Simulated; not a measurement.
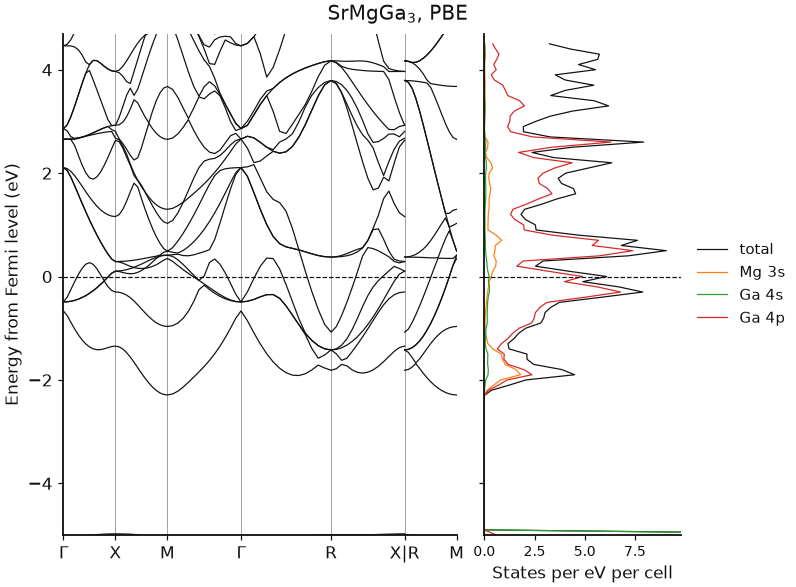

Band structure and density of states. Energies are counted from the Fermi level. The partial curves are projected on Löwdin-orthogonalised atomic shells; they sum to less than the total at higher energies, where shells without a projector contribute.

The material is SrMgGa₃, space group Pm-3m (No. 221), 5 atoms in the cell.

Level of theory: DFT PBE, scalar-relativistic, plane waves, PAW, no spin polarisation, 6×6×6 k mesh, 420 eV cutoff, Gaussian smearing of 0.1 eV.

### Is there a gap at the Fermi level?

A metal: 3 bands cross the Fermi level along this path.

### Which levels at Γ lie nearest to the Fermi level?

At Γ the nearest levels lie 0.49 eV below and 2.11 eV above the Fermi level.

### What carries the states at the Fermi level?

By projected weight, the states within 0.3 eV of the Fermi level are Ga 4p (85 %).

The structure is an invented one, so it need not be a known or stable phase.

Time and hardware: the PBE single point behind this (5 atoms in its input) took 74 s (wall time) on one thread of Arm Neoverse V1, with a peak memory of 0.63 GiB. The host was shared, so the time is rough. The program was a development build.
